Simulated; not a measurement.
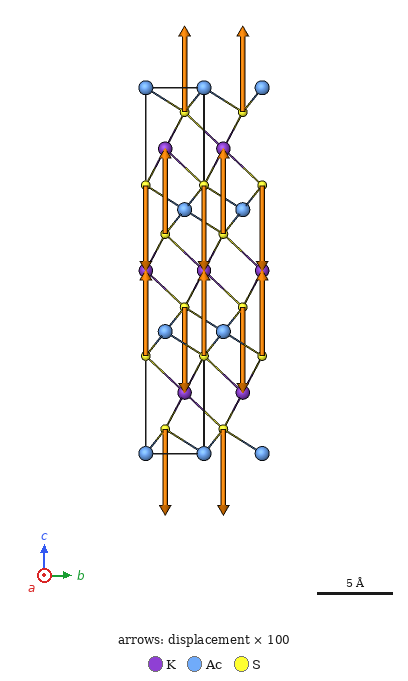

A relaxation of a crystal of KAcS2 (built on the NaFeO2 type) (coarse preliminary run). The starting structure is drawn; orange arrows show the displacements (the part carried along by the change of the cell is left out), magnified 100 times.

The picture is a ball-and-stick view of the conventional cell (3 times the calculation's cell), repeated 1 × 2 × 1 with one cell outlined, seen along the a axis. Lengths and directions refer to the drawn axes.

These are results of DFT PBEsol, scalar-relativistic, plane waves, PAW, not measurements. Settings: plane-wave cutoff 600 eV; k-point mesh 6 × 6 × 6; occupations gaussian; smearing width 0.05 eV; no spin polarisation; cell relaxed at fixed volume; force threshold 0.04 eV/Å; at most 40 steps.

> Atoms of which element are displaced furthest, and by how much?

Sulfur: up to 0.058 Å, against 0.000 Å for potassium.

> Describe the change and its energy.

The largest moves relative to the cell, 0.058 Å, are those of S atoms. K and Ac stay in place. The drawn cell changes at constant volume: a = b 4.518 → 4.570 Å (+1.2 %), c 24.604 → 24.045 Å (−2.3 %). Some distances before and after: Ac–S 3.081 → 3.057 Å, K–S 3.586 → 3.610 Å. Among the angles between lasting bonds that change: Ac–S–Ac 94.3° → 96.7°, S–Ac–S 94.3° → 96.7°, S–Ac–S 85.7° → 83.3°. The space group stays R-3m (No. 166). After 2 accepted moves (3 points after the start) the energy has fallen by 7.6 meV per atom. The largest force component goes from 0.28 to 0.022 eV/Å. Pressure: −4.55 GPa at the start and −4.15 GPa at the end. At 1 point the geometry stayed and the basis and grid were re-selected for the new cell (energy shift of less than 0.05 meV per atom at most each time).

Run time: the PBEsol fixed-volume relaxation behind this (4 atoms in its input) took 92 s of wall time on 4 threads (processor not recorded). The program was a development build.
